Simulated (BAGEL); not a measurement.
# CH5NSi (SMILES C[Si]N) at HF/STO-3G (density fitting with qzvpp-jkfit)

Aim: the vertical ionisation energy of CH5NSi at HF/STO-3G (density fitting with qzvpp-jkfit), from 2 runs. 

Program for the calculation: BAGEL 1.2.2.

### 1 Starting point

CH5NSi: 8 atoms, total charge 0, spin state singlet. As SMILES, `C[Si]N`. Geometry: relaxed at PBE0-D4/def2-TZVP. This is one conformer, not always the lowest.

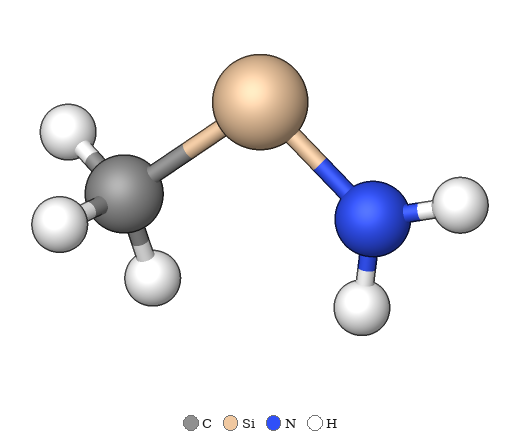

Viewed from a chosen angle; carbon grey, silicon light orange, nitrogen blue, hydrogen white.

### 2 The energy at HF/STO-3G (density fitting with qzvpp-jkfit)

Input file input.json:

```json
{ "bagel" : [

{
  "title" : "molecule",
  "basis" : "sto-3g",
  "df_basis" : "qzvpp-jkfit",
  "angstrom" : true,
  "geometry" : [
    { "atom" : "C", "xyz" : [      -0.660000,       0.824700,      -0.552100 ] },
    { "atom" : "Si", "xyz" : [       0.963800,       0.653800,       0.427700 ] },
    { "atom" : "N", "xyz" : [       0.932200,      -1.034400,       0.690700 ] },
    { "atom" : "H", "xyz" : [      -1.026400,      -0.101800,      -1.004300 ] },
    { "atom" : "H", "xyz" : [      -0.562500,       1.583400,      -1.334100 ] },
    { "atom" : "H", "xyz" : [      -1.431400,       1.195000,       0.135900 ] },
    { "atom" : "H", "xyz" : [       1.651200,      -1.501900,       1.220100 ] },
    { "atom" : "H", "xyz" : [       0.225200,      -1.675700,       0.360300 ] }
  ]
},

{
  "title" : "hf"
},

{
  "title" : "print",
  "file" : "orbitals.molden",
  "orbitals" : true
}

]}
```

Command:

```bash
$ BAGEL_NUM_THREADS=1 BAGEL input.json > input.out
```

Output:

```text
* using 1 threads per process

  ===============================================================
  ===============================================================

  *** Geometry ***

  { "atom" : "C", "xyz" : [     -1.247219,      1.558457,     -1.043318 ] },
  { "atom" : "Si", "xyz" : [      1.821318,      1.235503,      0.808236 ] },
  { "atom" : "N", "xyz" : [      1.761603,     -1.954733,      1.305234 ] },
  { "atom" : "H", "xyz" : [     -1.939615,     -0.192374,     -1.897852 ] },
  { "atom" : "H", "xyz" : [     -1.062971,      2.992192,     -2.521084 ] },
  { "atom" : "H", "xyz" : [     -2.704954,      2.258223,      0.256814 ] },
  { "atom" : "H", "xyz" : [      3.120316,     -2.838180,      2.305655 ] },
  { "atom" : "H", "xyz" : [      0.425566,     -3.166614,      0.680868 ] },

  Number of auxiliary basis functions:      370

  Since a DF basis is specified, we compute 2- and 3-index integrals:
    o Being stored without compression. Storage requirement is 0.002 GB

  Number of basis functions:       24
  Number of electrons      :       32

    * METHOD: MOLECULE                             0.08

  *** RHF ***

  === Nuclear Repulsion ===
   100.3690905671

      * DIIS with orbital gradients will be used.

  === RHF iteration (sto-3g) ===
      0       -379.61992441          0.01029238           0.01
      1       -379.64077162          0.00360604           0.01
      2       -379.64334112          0.00082729           0.01
      3       -379.64359969          0.00016309           0.01
      4       -379.64361301          0.00005936           0.01
      5       -379.64361463          0.00001272           0.01
      6       -379.64361470          0.00000285           0.01
      7       -379.64361470          0.00000039           0.01
      8       -379.64361470          0.00000009           0.01
      9       -379.64361470          0.00000003           0.01
     10       -379.64361470          0.00000001           0.01
    * SCF iteration converged.

    * Permanent dipole moment:
           (   -0.092080,     0.311362,    -0.117310) a.u.

    * METHOD: HF                                   0.14

    * METHOD: PRINT                                0.00

  ===============================================================
```

It took 0.38 s on 1 thread of Arm Neoverse V2, shared host; peak memory 0.082 GiB.

### 3 The doublet cation at the same level

Input file job.json:

```json
{ "bagel" : [

{
  "title" : "molecule",
  "basis" : "sto-3g",
  "df_basis" : "qzvpp-jkfit",
  "angstrom" : true,
  "geometry" : [
    { "atom" : "C", "xyz" : [      -0.660000,       0.824700,      -0.552100 ] },
    { "atom" : "Si", "xyz" : [       0.963800,       0.653800,       0.427700 ] },
    { "atom" : "N", "xyz" : [       0.932200,      -1.034400,       0.690700 ] },
    { "atom" : "H", "xyz" : [      -1.026400,      -0.101800,      -1.004300 ] },
    { "atom" : "H", "xyz" : [      -0.562500,       1.583400,      -1.334100 ] },
    { "atom" : "H", "xyz" : [      -1.431400,       1.195000,       0.135900 ] },
    { "atom" : "H", "xyz" : [       1.651200,      -1.501900,       1.220100 ] },
    { "atom" : "H", "xyz" : [       0.225200,      -1.675700,       0.360300 ] }
  ]
},

{ "title" : "uhf", "charge" : 1, "nopen" : 1 },

{ "title" : "print", "file" : "orbitals.molden", "orbitals" : true }

]}
```

Command:

```bash
$ BAGEL_NUM_THREADS=1 BAGEL job.json > job.out
```

Output:

```text
* using 1 threads per process

  ===============================================================
  ===============================================================

  *** Geometry ***

  { "atom" : "C", "xyz" : [     -1.247219,      1.558457,     -1.043318 ] },
  { "atom" : "Si", "xyz" : [      1.821318,      1.235503,      0.808236 ] },
  { "atom" : "N", "xyz" : [      1.761603,     -1.954733,      1.305234 ] },
  { "atom" : "H", "xyz" : [     -1.939615,     -0.192374,     -1.897852 ] },
  { "atom" : "H", "xyz" : [     -1.062971,      2.992192,     -2.521084 ] },
  { "atom" : "H", "xyz" : [     -2.704954,      2.258223,      0.256814 ] },
  { "atom" : "H", "xyz" : [      3.120316,     -2.838180,      2.305655 ] },
  { "atom" : "H", "xyz" : [      0.425566,     -3.166614,      0.680868 ] },

  Number of auxiliary basis functions:      370

  Since a DF basis is specified, we compute 2- and 3-index integrals:
    o Being stored without compression. Storage requirement is 0.002 GB

  Number of basis functions:       24
  Number of electrons      :       32

    * METHOD: MOLECULE                             0.09

  *** Open-shell HF ***

  === Nuclear Repulsion ===
   100.3690905671

      * DIIS with orbital gradients will be used.

  === UHF iteration (sto-3g) ===
      0       -379.41017210          0.02492336           0.02
      1       -379.44859514          0.01180713           0.02
      2       -379.45546204          0.00542487           0.02
      3       -379.45711115          0.00126514           0.02
      4       -379.45759391          0.00037123           0.02
      5       -379.45772747          0.00018379           0.02
      6       -379.45780374          0.00010823           0.02
      7       -379.45784920          0.00007192           0.02
      8       -379.45787925          0.00004264           0.02
      9       -379.45788632          0.00003083           0.02
     10       -379.45789265          0.00000897           0.02
     11       -379.45789277          0.00000424           0.02
     12       -379.45789279          0.00000213           0.02
     13       -379.45789282          0.00000090           0.02
     14       -379.45789283          0.00000024           0.02
     15       -379.45789283          0.00000013           0.02
     16       -379.45789283          0.00000008           0.02
     17       -379.45789283          0.00000004           0.02
     18       -379.45789283          0.00000002           0.02
     19       -379.45789283          0.00000001           0.02
     20       -379.45789283          0.00000001           0.02
    * SCF iteration converged.

    * S^2 (UHF) is 0.7778

    * Permanent dipole moment:
           (   -0.695755,    -0.314915,    -0.379270) a.u.

    * METHOD: UHF                                  0.39

    * METHOD: PRINT                                0.00

  ===============================================================
```

Wall time 0.64 s (1 thread of Arm Neoverse V2, shared host); peak memory 0.082 GiB.

### 4 Outcome

Level: HF/STO-3G (density fitting with qzvpp-jkfit).

```
                                          quantity          value
                      singlet CH5NSi: total energy  -379.64361 Eh
                     singlet CH5NSi: dipole moment         0.88 D
                       singlet CH5NSi: HOMO energy       -5.88 eV
                       singlet CH5NSi: LUMO energy        7.46 eV
                     singlet CH5NSi: HOMO–LUMO gap       13.35 eV
                      doublet cation: total energy  -379.45789 Eh
                              doublet cation: ⟨S²⟩          0.778
vertical ionisation energy (to the doublet cation)       5.054 eV
```

In words: Removing an electron at fixed nuclei costs 5.05 eV (488 kJ/mol). −ε(HOMO) before ionisation, 5.88 eV, is 0.83 eV above this ionisation energy. In a minimal basis such a difference can be off by several eV, whatever the method.
